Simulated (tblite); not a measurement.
## Run report: C3H12FGeN3Si2, geometry relaxation (part 1 of 2)

The run: geometry relaxation of C3H12FGeN3Si2. Method and program: GFN2-xTB geometry optimisation, gas phase (tblite 0.8.0).

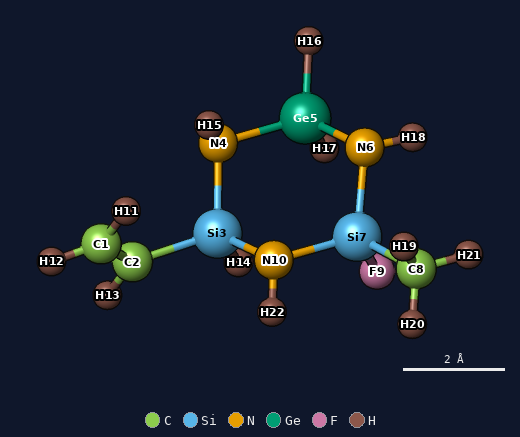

The input geometry (ball-and-stick view, seen at a tilt; atoms are numbered from 1 in the order of the input). Sticks mark near contacts.

## Results in brief

- outcome: converged
- total energy: −858.6516 eV
- hardware: 1 CPU thread, shared host
- wall time: 4 s
- peak memory: 0.22 GiB

## Input file
```
{"job": {"xc": "GFN2-xTB", "basis": "xTB", "kind": "relax"}, "charge": 0, "multiplicity": 1}
C      3.399800    -0.745900    -1.066500
C      3.006200    -0.377300     0.150400
Si     1.310600     0.231700     0.489700
N      1.017400     1.731300    -0.478100
Ge    -0.699200     2.322700    -0.046400
N     -1.949000     1.001800    -0.482900
Si    -1.521800    -0.457200     0.462000
C     -2.749600    -1.801900     0.084400
F     -1.584300    -0.122100     2.119000
N      0.114600    -1.030300     0.022600
H      2.702500    -0.685500    -1.907200
H      4.396300    -1.107600    -1.234000
H      3.705900    -0.450100     0.996300
H      1.180600     0.535000     1.918600
H      1.000300     1.450200    -1.473000
H     -1.009700     3.603000    -0.862300
H     -0.782200     2.661400     1.461200
H     -2.870300     1.329700    -0.127900
H     -2.721700    -2.036100    -0.998000
H     -2.498200    -2.714800     0.668500
H     -3.778000    -1.456700     0.357200
H      0.319400    -1.861900     0.613000
```

The first line tells a small driver script what to run in tblite; the rest is the geometry in Å.

Run as:
```bash
OMP_NUM_THREADS=1 python <driver script> task.json out
```

## What the program printed
```
step      E/eV     max force
  0    -857.75743    2.030
  1    -858.01650    1.536
  2    -858.20601    1.095
  3    -858.28290    0.872
  4    -858.32985    0.419
  5    -858.35126    0.451
  6    -858.38299    0.446
  7    -858.40935    0.543
  8    -858.44274    0.502
  9    -858.46957    0.361
 10    -858.49222    0.368
 11    -858.50984    0.392
 12    -858.52360    0.313
 13    -858.53623    0.292
 14    -858.54727    0.275
 15    -858.55678    0.300
 16    -858.56425    0.225
 17    -858.56903    0.119
 18    -858.57210    0.133
 19    -858.57672    0.169
 20    -858.58141    0.167
 21    -858.58568    0.122
 22    -858.58824    0.108
 23    -858.58998    0.117
 24    -858.59146    0.128
 25    -858.59272    0.085
 26    -858.59376    0.086
 27    -858.59467    0.085
 28    -858.59563    0.117
 29    -858.59687    0.112
 30    -858.59848    0.111
 31    -858.60029    0.095
 32    -858.60212    0.100
 33    -858.60385    0.106
 34    -858.60541    0.101
 35    -858.60704    0.085
 36    -858.60894    0.115
 37    -858.61105    0.175
 38    -858.61296    0.137
 39    -858.61441    0.064
 40    -858.61507    0.065
 41    -858.61591    0.096
 42    -858.61711    0.122
 43    -858.61853    0.103
 44    -858.61971    0.067
 45    -858.62044    0.060
 46    -858.62096    0.055
 47    -858.62155    0.063
 48    -858.62216    0.053
 49    -858.62266    0.042
 50    -858.62303    0.044
 51    -858.62341    0.047
 52    -858.62393    0.052
 53    -858.62455    0.047
 54    -858.62509    0.044
 55    -858.62551    0.043
 56    -858.62594    0.045
 57    -858.62649    0.049
 58    -858.62705    0.051
 59    -858.62742    0.040
 60    -858.62742    0.040
 61    -858.62755    0.034
 62    -858.62805    0.043
 63    -858.62820    0.043
 64    -858.62844    0.034
 65    -858.62854    0.047
 66    -858.62867    0.030
 67    -858.62883    0.036
 68    -858.62895    0.021
 69    -858.62904    0.025
 70    -858.62913    0.030
 71    -858.62925    0.042
 72    -858.62940    0.037
 73    -858.62955    0.032
 74    -858.62967    0.037
 75    -858.62979    0.036
 76    -858.62992    0.038
 77    -858.63005    0.026
 78    -858.63018    0.022
 79    -858.63030    0.025
 80    -858.63040    0.027
 81    -858.63050    0.024
 82    -858.63059    0.022
 83    -858.63071    0.023
 84    -858.63083    0.031
 85    -858.63093    0.029
 86    -858.63100    0.020
 87    -858.63107    0.022
 88    -858.63116    0.037
 89    -858.63126    0.036
 90    -858.63134    0.020
 91    -858.63140    0.021
 92    -858.63147    0.025
 93    -858.63155    0.038
 94    -858.63164    0.035
 95    -858.63171    0.019
 96    -858.63179    0.019
 97    -858.63189    0.034
 98    -858.63204    0.050
 99    -858.63223    0.047
100    -858.63238    0.029
101    -858.63248    0.022
102    -858.63254    0.021
103    -858.63260    0.021
104    -858.63267    0.024
105    -858.63274    0.022
106    -858.63286    0.038
107    -858.63301    0.051
108    -858.63317    0.043
109    -858.63329    0.021
110    -858.63337    0.017
111    -858.63345    0.031
112    -858.63353    0.034
113    -858.63358    0.020
114    -858.63362    0.017
115    -858.63366    0.014
116    -858.63371    0.021
117    -858.63376    0.017
118    -858.63381    0.013
119    -858.63385    0.012
120    -858.63389    0.022
121    -858.63393    0.024
122    -858.63397    0.014
123    -858.63399    0.009
124    -858.63400    0.008
125    -858.63401    0.012
126    -858.63403    0.013
127    -858.63404    0.010
128    -858.63406    0.007
129    -858.63407    0.008
130    -858.63408    0.009
131    -858.63409    0.009
132    -858.63409    0.007
133    -858.63410    0.007
134    -858.63411    0.006
135    -858.63411    0.008
136    -858.63412    0.009
137    -858.63413    0.007
138    -858.63414    0.006
139    -858.63415    0.009
140    -858.63416    0.012
141    -858.63418    0.012
142    -858.63419    0.010
143    -858.63420    0.006
144    -858.63421    0.008
145    -858.63422    0.009
146    -858.63424    0.012
147    -858.63426    0.013
148    -858.63427    0.008
149    -858.63428    0.008
150    -858.63430    0.010
151    -858.63432    0.016
152    -858.63434    0.015
153    -858.63437    0.012
154    -858.63440    0.011
155    -858.63442    0.018
156    -858.63447    0.031
157    -858.63454    0.038
158    -858.63463    0.034
159    -858.63472    0.017
160    -858.63480    0.020
161    -858.63489    0.028
162    -858.63495    0.041
163    -858.63503    0.035
164    -858.63511    0.018
165    -858.63519    0.017
166    -858.63524    0.021
167    -858.63533    0.021
168    -858.63541    0.020
169    -858.63549    0.024
170    -858.63556    0.026
171    -858.63549    0.047
172    -858.63566    0.021
173    -858.63570    0.016
174    -858.63581    0.025
175    -858.63585    0.023
176    -858.63598    0.023
177    -858.63604    0.025
178    -858.63612    0.028
179    -858.63620    0.028
180    -858.63625    0.030
181    -858.63626    0.030
182    -858.63634    0.020
183    -858.63639    0.018
184    -858.63655    0.022
185    -858.63664    0.022
186    -858.63672    0.025
187    -858.63677    0.022
188    -858.63688    0.019
189    -858.63695    0.025
190    -858.63709    0.023
191    -858.63719    0.021
192    -858.63730    0.029
193    -858.63742    0.040
194    -858.63760    0.038
195    -858.63798    0.056
196    -858.63849    0.054
197    -858.63905    0.073
198    -858.63976    0.060
199    -858.63975    0.163
200    -858.64061    0.064
201    -858.64094    0.037
202    -858.64156    0.082
203    -858.64186    0.045
204    -858.64223    0.050
205    -858.64258    0.044
206    -858.64282    0.042
207    -858.64311    0.052
208    -858.64335    0.047
209    -858.64354    0.031
210    -858.64370    0.057
211    -858.64388    0.046
212    -858.64407    0.038
213    -858.64440    0.037
214    -858.64453    0.036
215    -858.64476    0.046
216    -858.64488    0.044
217    -858.64503    0.035
218    -858.64520    0.030
219    -858.64542    0.031
220    -858.64561    0.035
221    -858.64576    0.042
222    -858.64587    0.051
223    -858.64604    0.035
224    -858.64625    0.027
225    -858.64644    0.031
226    -858.64661    0.045
227    -858.64676    0.045
228    -858.64694    0.028
229    -858.64710    0.032
230    -858.64727    0.029
231    -858.64742    0.035
232    -858.64759    0.028
233    -858.64775    0.038
234    -858.64799    0.043
235    -858.64817    0.039
236    -858.64845    0.036
237    -858.64859    0.024
238    -858.64868    0.024
239    -858.64876    0.019
240    -858.64885    0.020
241    -858.64895    0.023
242    -858.64902    0.026
243    -858.64908    0.021
244    -858.64916    0.025
245    -858.64925    0.028
246    -858.64937    0.023
247    -858.64950    0.021
248    -858.64962    0.018
249    -858.64968    0.030
250    -858.64976    0.019
251    -858.64983    0.019
252    -858.64994    0.021
253    -858.65003    0.020
254    -858.65011    0.018
255    -858.65017    0.018
256    -858.65023    0.016
257    -858.65030    0.014
258    -858.65037    0.015
259    -858.65042    0.012
260    -858.65045    0.016
261    -858.65048    0.026
262    -858.65051    0.015
263    -858.65056    0.012
264    -858.65058    0.010
265    -858.65061    0.012
266    -858.65063    0.016
267    -858.65066    0.014
268    -858.65068    0.014
269    -858.65071    0.014
270    -858.65074    0.011
271    -858.65077    0.012
272    -858.65080    0.015
273    -858.65082    0.015
274    -858.65085    0.012
275    -858.65087    0.010
276    -858.65089    0.010
277    -858.65091    0.011
278    -858.65093    0.012
279    -858.65095    0.010
280    -858.65097    0.009
281    -858.65099    0.009
282    -858.65100    0.008
283    -858.65102    0.009
284    -858.65103    0.008
285    -858.65105    0.012
286    -858.65106    0.014
287    -858.65108    0.013
288    -858.65110    0.010
289    -858.65112    0.009
290    -858.65114    0.017
291    -858.65116    0.020
292    -858.65118    0.019
293    -858.65121    0.012
294    -858.65122    0.009
295    -858.65124    0.009
296    -858.65125    0.010
297    -858.65127    0.012
298    -858.65128    0.009
299    -858.65129    0.008
300    -858.65130    0.008
301    -858.65132    0.009
302    -858.65133    0.009
303    -858.65135    0.009
304    -858.65136    0.007
305    -858.65137    0.006
306    -858.65138    0.007
307    -858.65139    0.005
308    -858.65140    0.007
309    -858.65140    0.009
310    -858.65141    0.009
311    -858.65142    0.009
312    -858.65144    0.008
313    -858.65145    0.008
314    -858.65146    0.008
315    -858.65147    0.008
316    -858.65148    0.010
317    -858.65149    0.011
318    -858.65150    0.009
319    -858.65152    0.006
320    -858.65153    0.007
321    -858.65154    0.007
322    -858.65156    0.009
323    -858.65157    0.008
324    -858.65158    0.007
325    -858.65159    0.007
326    -858.65160    0.008
327    -858.65161    0.008
328    -858.65162    0.007
329    -858.65163    0.008
330    -858.65163    0.007
331    -858.65164    0.005
332    -858.65164    0.004
333    -858.65165    0.004
```

## Trajectory as extended XYZ (Å, eV, eV/Å), 10 of the 12 frames kept, from step=0 to step=333
```
22
Properties=species:S:1:pos:R:3:forces:R:3 step=0 energy=-857.75743
C     3.3998   -0.7459   -1.0665   -0.4370   0.2170   0.3950
C     3.0062   -0.3773    0.1504    1.1310  -0.5270  -0.3160
Si    1.3106    0.2317    0.4897   -1.2190   0.6870  -0.6270
N     1.0174    1.7313   -0.4781   -0.8450  -1.4130   0.2480
Ge   -0.6992    2.3227   -0.0464    0.2730   0.5430  -0.0530
N    -1.9490    1.0018   -0.4829   -0.0600  -0.3970   1.6930
Si   -1.5218   -0.4572    0.4620    0.6900   0.5230  -0.3690
C    -2.7496   -1.8019    0.0844   -0.7820  -0.5730   0.0250
F    -1.5843   -0.1221    2.1190    0.0520  -0.1820  -1.1710
N     0.1146   -1.0303    0.0226   -0.3850   0.7430   1.8490
H     2.7025   -0.6855   -1.9072    0.5040  -0.1010   0.3480
H     4.3963   -1.1076   -1.2340    0.1060  -0.0780  -0.2870
H     3.7059   -0.4501    0.9963   -0.3440   0.0360  -0.5650
H     1.1806    0.5350    1.9186    0.0070   0.1790   0.0060
H     1.0003    1.4502   -1.4730    0.1960   0.3730   0.6600
H    -1.0097    3.6030   -0.8623    0.0410  -0.4050   0.1380
H    -0.7822    2.6614    1.4612    0.1330  -0.0900  -0.4690
H    -2.8703    1.3297   -0.1279    0.7700  -0.3320  -0.6010
H    -2.7217   -2.0361   -0.9980   -0.1520   0.0370   0.8610
H    -2.4982   -2.7148    0.6685   -0.4030   0.6940  -0.5700
H    -3.7780   -1.4567    0.3572    0.9250  -0.5520  -0.2990
H     0.3194   -1.8619    0.6130   -0.2000   0.6190  -0.8940
22
Properties=species:S:1:pos:R:3:forces:R:3 step=30 energy=-858.59848
C     3.3968   -0.7788   -1.1198   -0.0280   0.0010   0.0350
C     2.9954   -0.4167    0.0872   -0.0280  -0.0130  -0.0240
Si    1.3186    0.2885    0.5741    0.0450  -0.0040   0.0020
N     0.9547    1.7183   -0.3502    0.0230  -0.1050   0.0270
Ge   -0.6929    2.3899   -0.0133   -0.0210  -0.0630   0.0030
N    -1.8684    1.0074   -0.1867   -0.0200   0.0040  -0.0040
Si   -1.5989   -0.5008    0.5996    0.0700   0.0230  -0.0200
C    -2.7954   -1.8550    0.0772   -0.0230  -0.0240  -0.0230
F    -1.8398   -0.2790    2.1965    0.0210   0.0190   0.0030
N     0.0626   -0.9003    0.3930    0.0510   0.0330  -0.0060
H     2.7461   -0.7269   -1.9804    0.0300   0.0200   0.0580
H     4.3957   -1.1492   -1.3087   -0.0680  -0.0020  -0.0150
H     3.6978   -0.5019    0.9075   -0.0400   0.0010  -0.0860
H     1.3673    0.7411    1.9696   -0.0160   0.0230   0.0220
H     1.2270    1.6734   -1.3214   -0.0040   0.0300   0.0410
H    -1.0722    3.4453   -1.0195    0.0080  -0.0070  -0.0250
H    -0.6598    2.9048    1.3954   -0.0090   0.0470   0.0060
H    -2.8140    1.2302   -0.4448   -0.0090  -0.0150   0.0060
H    -2.7558   -2.0753   -0.9809    0.0340   0.0120  -0.0510
H    -2.5833   -2.7696    0.6172    0.0210  -0.0020   0.0180
H    -3.8108   -1.5642    0.3171   -0.0150   0.0120   0.0140
H     0.3187   -1.8619    0.2580   -0.0210   0.0090   0.0160
```

Hardware: one thread of Arm Neoverse V1. The machine was shared with other jobs.
